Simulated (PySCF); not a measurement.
# C$_{5}$H$_{11}$FO$_{2}$Si$_{2}$ (SMILES CC(=O)O[SiH2]C/C=C(/F)[SiH3]): what the fields show

The calculation's input:

```
{"job": {"kind": "nmr", "xc": "PBE0", "basis": "pcSseg-1"}, "charge": 0, "multiplicity": 1}
C     -3.884530     1.062614    -0.827716
C     -3.025442     0.245330     0.093226
O     -3.367406    -0.194297     1.156416
O     -1.801420     0.047317    -0.388465
Si    -0.665209    -0.789568     0.493116
C      0.836022    -0.706411    -0.675449
C      2.037463    -1.231418     0.011071
C      3.012205    -0.466457     0.485982
F      4.037889    -1.096451     1.139201
Si     3.187574     1.415998     0.423117
H     -3.932830     0.578015    -1.799906
H     -4.881281     1.169171    -0.411657
H     -3.429781     2.041791    -0.961344
H     -1.129705    -2.157523     0.701966
H     -0.425191    -0.088383     1.749111
H      1.006073     0.322154    -0.993451
H      0.637688    -1.302614    -1.567374
H      2.082370    -2.303676     0.152707
H      4.452727     1.751309     1.069559
H      3.190581     1.852859    -0.976902
H      2.053284     2.021887     1.126321
```

Command:

```sh
OMP_NUM_THREADS=1 python probes_run.py task.json out
```

Geometry: GFN2-xTB.

All numbers below come from PySCF 2.14.0, PBE0/pcSseg-1, SCF density, gas phase, non-relativistic.

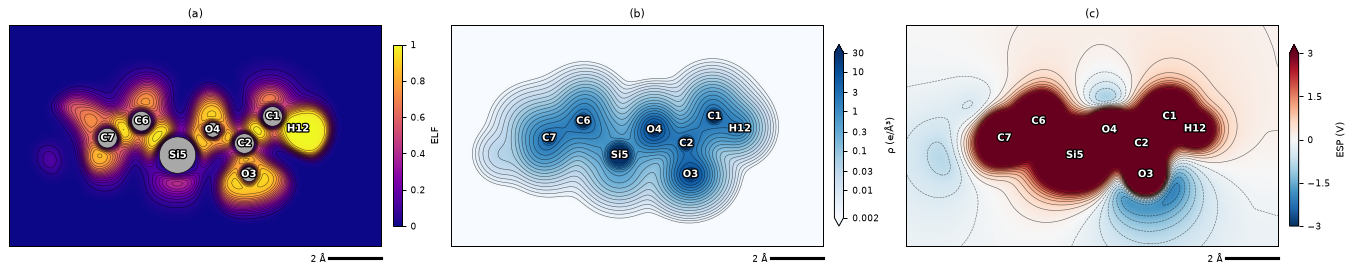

Figure 1. (a) ELF; (b) total electron density; (c) molecular electrostatic potential on the plane of atoms C2, C1 and H12. Grey discs cover the atomic cores in the ELF map.

**What do the fields say about this system?**

Atoms in the plane: C, O, Si and H.
C–O (1.20 Å): ρ is about 3.4 e/Å³ halfway; the ELF peaks at about 0.85 between the atoms (a short, multiple covalent bond).
Si–O (1.66 Å): the density is about 1.1 e/Å³ at the midpoint; the ELF peaks at about 0.90 between the atoms (a polar covalent bond).
C–Si (1.90 Å): the density is about 0.93 e/Å³ at the midpoint; the ELF peaks at about 0.95 between the atoms: a covalent bond.
C–H (1.09 Å): the density is about 2 e/Å³ at the midpoint; the ELF climbs to about 1 towards the hydrogen, as it does in any bond to H; a covalent bond by its length.
C–O (1.33 Å): ρ at the midpoint is about 2.5 e/Å³; the ELF peaks at about 0.90 between the atoms (a shared but strongly polarised pair).
The ELF also peaks beside O3 and O4, away from the bonds: lone-pair regions.
In this plane, outside the dense part of the molecule, the potential is most negative (−2.0 V) near O3.

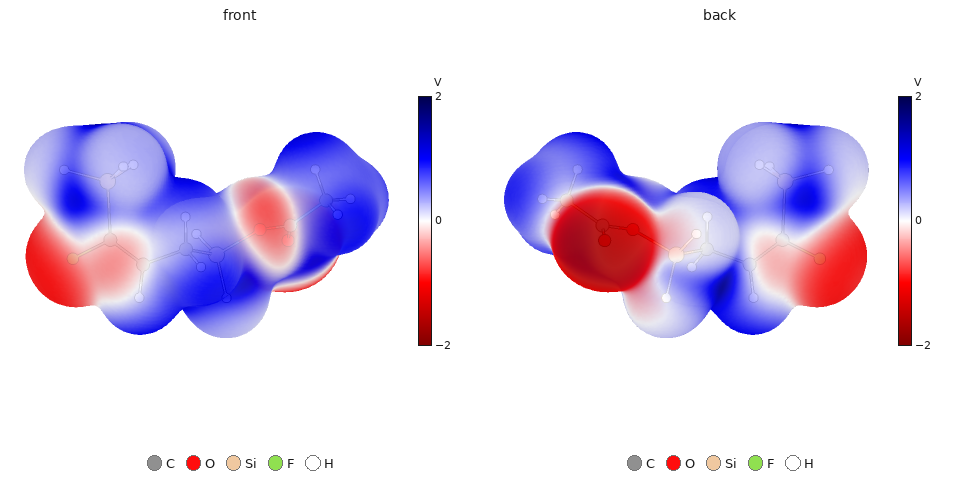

Figure 2. The molecular electrostatic potential painted on the density surface at 0.002 e/bohr³, seen from the front and from behind; red is negative and blue positive.

**Which sites attract a positive test charge, and which a negative one?**

A positive charge is drawn to the negative regions and a negative charge to the positive ones. The most negative region (about −1.6 V) lies over O3, the most positive (about +1.4 V) over Si5 and Si10. O3 is a likely acceptor of a hydrogen bond.

**What dipole moment does the calculation give?**

Its dipole moment is 3.02 D.

The PBE0/pcSseg-1 NMR shielding run behind this (21 atoms in its input) took 2.1 min of wall time on one thread of Arm Neoverse N1, with a peak memory of 1.1 GiB. The host was shared with other jobs, which can slow a run.
